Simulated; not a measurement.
# Co5Si22 interface cell: levels of theory, part 2 of 2

Aim: for Co5Si22 interface cell, compare levels of theory; the runs are relaxing cell and atoms and single point.

DFT PBEsol, scalar-relativistic, plane waves, PAW, and further levels as typed in the inputs. The steps go on from the part before.

### 3 Single point: PBE, mesh 12×12×1

It takes the final geometry of step 2.

File input.yaml:

```yaml
crystal:
  lattice:
    - [3.8402969286, 0.0, 0.0]
    - [-1.9201484643, 3.3257946983, 0.0]
    - [0.0, 0.0, 34.3127346245]
  atoms:
    - { symbol: Si, position: [0.3333333333, 0.6666666667, -0.0049558975] }
    - { symbol: Si, position: [0.6666666667, 0.3333333333, 0.0178337248] }
    - { symbol: Si, position: [0.6666666667, 0.3333333333, 0.0864584481] }
    - { symbol: Si, position: [0.0, 0.0, 0.1093407943] }
    - { symbol: Si, position: [0.0, 0.0, 0.1778954582] }
    - { symbol: Si, position: [0.3333333333, 0.6666666667, 0.2007492805] }
    - { symbol: Si, position: [0.3333333333, 0.6666666667, 0.269295756] }
    - { symbol: Si, position: [0.6666666667, 0.3333333333, 0.2921495783] }
    - { symbol: Si, position: [0.6666666667, 0.3333333333, 0.3607042422] }
    - { symbol: Si, position: [0.0, 0.0, 0.3835865884] }
    - { symbol: Si, position: [0.0, 0.0, 0.4522113117] }
    - { symbol: Si, position: [0.3333333333, 0.6666666667, 0.475000934] }
    - { symbol: Si, position: [0.3333333333, 0.6666666667, 0.5438869026] }
    - { symbol: Co, position: [0.0, 0.0, 0.5627315083] }
    - { symbol: Si, position: [0.6666666667, 0.3333333333, 0.5794491879] }
    - { symbol: Si, position: [0.0, 0.0, 0.6279703624] }
    - { symbol: Co, position: [0.6666666667, 0.3333333333, 0.6465876418] }
    - { symbol: Si, position: [0.3333333333, 0.6666666667, 0.6684392021] }
    - { symbol: Si, position: [0.6666666667, 0.3333333333, 0.7142241714] }
    - { symbol: Co, position: [0.3333333333, 0.6666666667, 0.7350225182] }
    - { symbol: Si, position: [0.0, 0.0, 0.7558208651] }
    - { symbol: Si, position: [0.3333333333, 0.6666666667, 0.8016058344] }
    - { symbol: Co, position: [0.0, 0.0, 0.8234573946] }
    - { symbol: Si, position: [0.6666666667, 0.3333333333, 0.8420746741] }
    - { symbol: Si, position: [0.0, 0.0, 0.8905958486] }
    - { symbol: Co, position: [0.6666666667, 0.3333333333, 0.9073135282] }
    - { symbol: Si, position: [0.3333333333, 0.6666666667, 0.9261581339] }
scf:
  occupations: { method: gaussian, width: 0.05 }
output: {}
kpoints:
  mp_grid: { grid: [12, 12, 1] }
hamiltonian:
  xc: pbe
```

The run is started by

```console
dft run input.yaml --threads 4 --pin off --max-ram 11776MiB --backend cpu --events-out ev --progress --plain --runs-dir out
```

The program printed, cut to the lines that bear on the results:

```text
Warning: RAYON_NUM_THREADS=4 ignored (pool sized by the plan → 4); use --threads N
[...]
Pseudopotentials: kind: paw
Pseudopotential: Si, paw, valence charge 4, recommended cutoff 420 eV (normal), Si.paw
Pseudopotential: Co, paw, valence charge 17, recommended cutoff 420 eV (normal), Co.paw
Functional definition: PBE
[...]
Crystal: 27 atoms, lattice volume = 438.244 Å³
Basis set: ecut = 420 eV, 8539 PW (Γ)
Bands: 114, of which v1, the nominal top of the filled ones, is band 87 counted from 1 (86 counted from 0)
Symmetry: 12 space group operations
Space group: P-3m1 (ITA 164), of the structure as read, at distance tolerance 7.6e-5 Å
k-points: 19 of 144
[...]
SCF iter   1: F=—  HF=-39624.060181 eV  |F-HF|=—  |Δ(HF+E_count)|=         —  Δρ=9.14e-3  dr2=1.21e0  ethr=1.77e-3  ⟨swp⟩=6.8  Hψ=9685  notcnv=0  defer=105
[...]
SCF iter  15: F=-39624.008833 eV  HF=-39624.008833 eV  |F-HF|=1.83e-8  |Δ(HF+E_count)|=  6.84e-10  Δρ=1.75e-6  dr2=2.45e-8  ethr=5.78e-11  ⟨swp⟩=2.0  Hψ=3877  notcnv=0
[...]
SCF converged after 15 iterations
Free energy (F): -39624.008833 eV
[...]
E sigma→0 (E₀):  -39624.005519 eV
Entropy (-TS):   -0.006628 eV (-0.245 meV/atom)
Fermi energy:    9.123874 eV
[...]
```

It took 21 s on 4 threads of Arm Neoverse V1, shared host; peak memory 1.7 GiB.

### 4 Single point: LDA

It takes the final geometry of step 2.

input.yaml: that of step 3 with these lines changed.

```diff
@@ -39,2 +39,2 @@
 hamiltonian:
-  xc: pbe
+  xc: lda
```

The run is started by

```console
dft run input.yaml --threads 4 --pin off --max-ram 11776MiB --backend cpu --events-out ev --progress --plain --runs-dir out
```

The program printed, cut to the lines that bear on the results:

```text
Warning: RAYON_NUM_THREADS=4 ignored (pool sized by the plan → 4); use --threads N
[...]
[... 3 set-up lines as earlier in the session ...]
Functional definition: SPW92
[...]
Crystal: 27 atoms, lattice volume = 438.244 Å³
Basis set: ecut = 420 eV, 8539 PW (Γ)
Bands: 114, of which v1, the nominal top of the filled ones, is band 87 counted from 1 (86 counted from 0)
[... 2 set-up lines as earlier in the session ...]
k-points: 19 of 144
[...]
SCF iter   1: F=—  HF=-38711.528647 eV  |F-HF|=—  |Δ(HF+E_count)|=         —  Δρ=1.02e-2  dr2=1.10e0  ethr=1.77e-3  ⟨swp⟩=6.7  Hψ=9746  notcnv=0  defer=100
[...]
SCF iter  15: F=-38711.467560 eV  HF=-38711.467560 eV  |F-HF|=1.05e-8  |Δ(HF+E_count)|=   1.35e-8  Δρ=8.00e-7  dr2=1.07e-8  ethr=5.78e-11  ⟨swp⟩=2.0  Hψ=3877  notcnv=0
[...]
SCF converged after 15 iterations
Free energy (F): -38711.467560 eV
[...]
E sigma→0 (E₀):  -38711.464007 eV
Entropy (-TS):   -0.007105 eV (-0.263 meV/atom)
Fermi energy:    8.872647 eV
[...]
```

Wall time 21 s (4 threads of Arm Neoverse V1, shared host); peak memory 1.7 GiB.

### 5 Single point: r2SCAN

It takes the final geometry of step 2.

input.yaml: that of step 4 with these lines changed.

```diff
@@ -35,3 +35,7 @@
   occupations: { method: gaussian, width: 0.05 }
-output: {}
+output:
+  write_density: true
+  write_potential: true
+  elf: true
+  volumetric_format: npy
 kpoints:
@@ -39,2 +43,2 @@
 hamiltonian:
-  xc: lda
+  xc: r2scan
```

The run is started by

```console
dft run input.yaml --threads 4 --pin off --max-ram 11776MiB --backend cpu --events-out ev --progress --plain --runs-dir out
```

The program printed, cut to the lines that bear on the results:

```text
Warning: RAYON_NUM_THREADS=4 ignored (pool sized by the plan → 4); use --threads N
[...]
[... 1 set-up line as earlier in the session ...]
Pseudopotential: Si, paw, valence charge 4, recommended cutoff 500 eV (meta_gga), Si.paw
Pseudopotential: Co, paw, valence charge 17, recommended cutoff 500 eV (meta_gga), Co.paw
Functional definition: r2SCAN
[...]
Crystal: 27 atoms, lattice volume = 438.244 Å³
Basis set: ecut = 500 eV, 10967 PW (Γ), exchange–correlation on 120×120×1024 points (64 copies of the dense FFT grid, shifted against one another)
Bands: 114, of which v1, the nominal top of the filled ones, is band 87 counted from 1 (86 counted from 0)
[... 2 set-up lines as earlier in the session ...]
k-points: 19 of 144
[...]
SCF iter   1: F=—  HF=-39721.143374 eV  |F-HF|=—  |Δ(HF+E_count)|=         —  Δρ=1.70e-2  dr2=1.24e0  dr2_τ=4.16e-1  ethr=1.77e-3  ⟨swp⟩=7.3  Hψ=9891  notcnv=0  defer=142
[...]
SCF iter  17: F=-39721.552191 eV  HF=-39721.552191 eV  |F-HF|=8.61e-8  |Δ(HF+E_count)|=   1.43e-8  Δρ=5.21e-6  dr2=9.86e-8  dr2_τ=2.47e-9  ethr=5.78e-11  ⟨swp⟩=10.4  Hψ=8894  notcnv=0
[...]
SCF converged after 17 iterations
Free energy (F): -39721.552191 eV
[...]
E sigma→0 (E₀):  -39721.549424 eV
Entropy (-TS):   -0.005534 eV (-0.205 meV/atom)
Fermi energy:    9.111566 eV
[...]
--- Band table (eV; the first three rows and the last of 19) ---
[...]
```

It took 66 s on 4 threads of Arm Neoverse V1, shared host; peak memory 3 GiB.

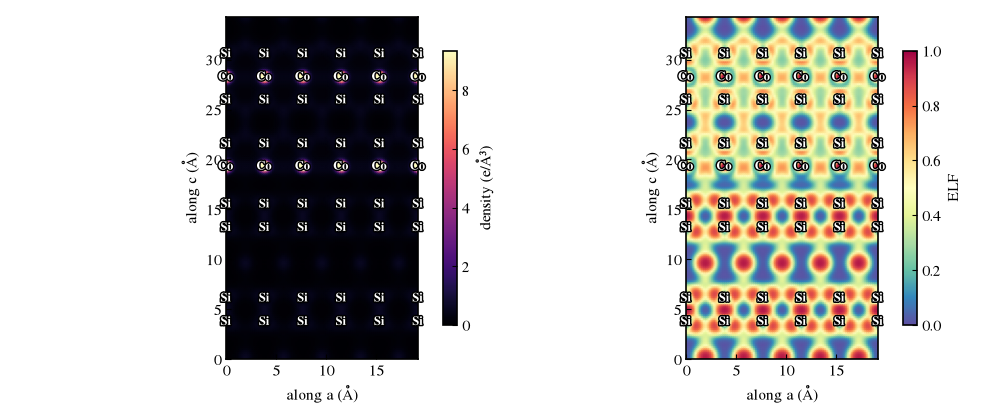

Density (left) and ELF (right) in a lattice plane of the grid's cell (edges 3.84 and 34.31 Å, at 0.000 of the third edge), which holds Si and Co. Only atoms in the plane are labelled; the density scale stops at 9.35 e/Å³. Both are smooth fields of the valence electrons: close to the nuclei they are not physical.

Outside the cores ELF peaks at 0.96 on the Si–Si line, 1.2 Å from Si; 0.77 on the Si–Co line, 0.9 Å from Si; 0.75 beside Si, off the lines to its neighbours, 0.9 Å from Si.

### 6 Summary of results

What follows sums up all 2 parts.

| step | level | k mesh | energy (eV) | gap on the mesh (eV) | time |
| --- | --- | --- | --- | --- | --- |
| 2 | PBEsol | 8×8×1 | -39144.747 | 0.00 | 97 s |
| 3 | PBE | 12×12×1 | -39624.006 | n/a | 21 s |
| 4 | LDA | 12×12×1 | -38711.464 | n/a | 21 s |
| 5 | r2SCAN | 12×12×1 | -39721.549 | 0.00 | 66 s |

Totals of different systems or levels have different zeros; only balanced differences at one level mean anything.

The final runs have no spin polarisation, so no magnetic state was tried and one may lie lower.
